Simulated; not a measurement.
# Layer-resolved density of states of La/Ta(110)

The density of states of La/Ta(110), projected onto the atoms of each layer (PBE, 6 × 6 k-points in the plane). Symbols along the top name the layers, the dashed line is the Fermi level. The brightest or darkest 1 % of values share one colour.

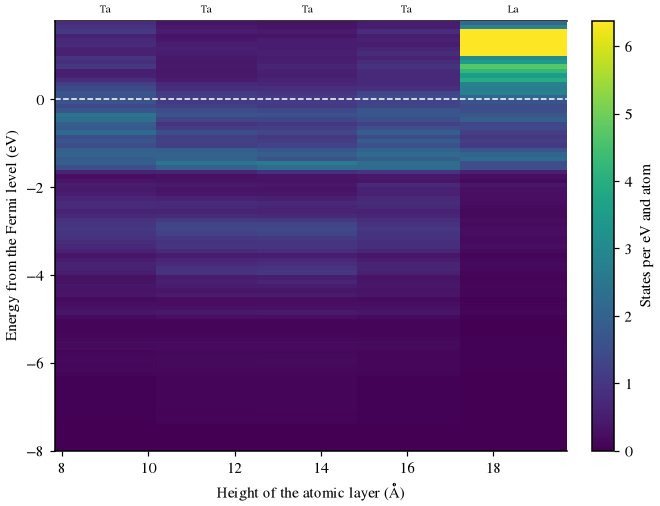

Within 1 eV of the Fermi level the La layer at 18.5 Å (one atom a cell, where full layers have four) has the most states, 2.38 per eV and atom, and the Ta layers at 11.3 and 13.7 Å the fewest, 0.94. There is one La atom to 31.0 Å² of surface. La sits on the upper face alone, in hollows; whether it would rather sit elsewhere isn't told here. The lower face is bare. Only some of the empty bands were computed, so the map stops below the last of them and may lack states near its top. Spin–orbit coupling is left out.

Cost of the run (relaxation of atoms and DOS, PBE, LaTa16, 17 atoms, k-mesh 6×6×1, cutoff 420 eV): 11 min of wall time on 4 threads of Arm Neoverse V1, shared host.
